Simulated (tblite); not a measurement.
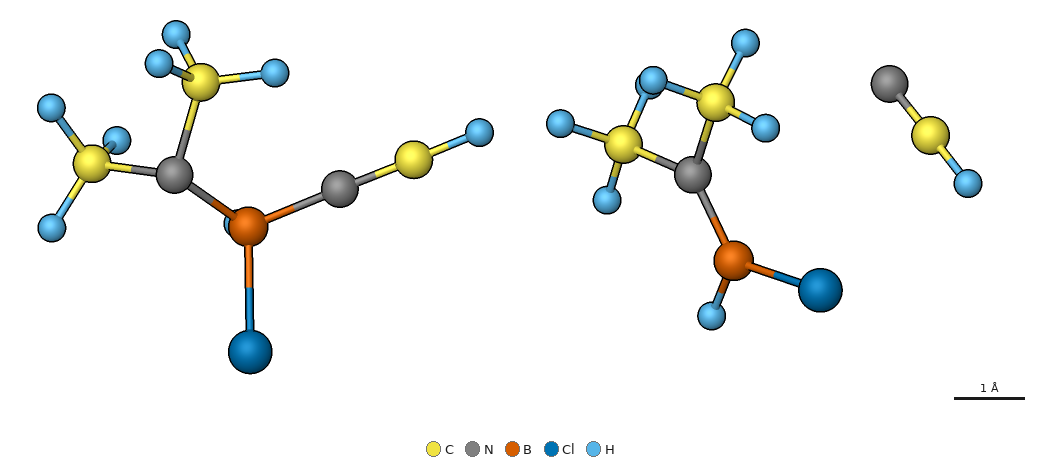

Two geometries of C₃H₈BClN₂, drawn at one scale. One is the start of a relaxation, the other its converged end. Style: ball-and-stick. Shown at a tilt.

Theory: GFN2-xTB geometry optimisation, gas phase in tblite. 

Which one is relaxed?

The right one is the relaxed one. An N atom moves most after the best rigid fit: 1.94 Å. By element the largest moves are N 1.94 Å, H 1.72 Å, Cl 1.64 Å, C 0.86 Å, B 0.84 Å. Some distances before and after: B–N 1.466 → 3.635 Å, B–N 1.514 → 1.377 Å, B–Cl 1.853 → 1.734 Å, C–N 1.184 → 1.139 Å. Bonds break: B–N (1.47 → 3.64 Å). Among the angles between lasting bonds that change: B–N–C 109.1° → 122.7°, Cl–B–H 104.8° → 117.9°, B–N–C 114.2° → 125.5°. The energy falls by 133.6 kJ/mol in 191 geometry steps.

Cost: the GFN2-xTB geometry optimisation behind this (15 atoms in its input) needed 2 s of wall time on one thread of Arm Neoverse N1, with a peak memory of 0.18 GiB. The host was shared with other jobs.
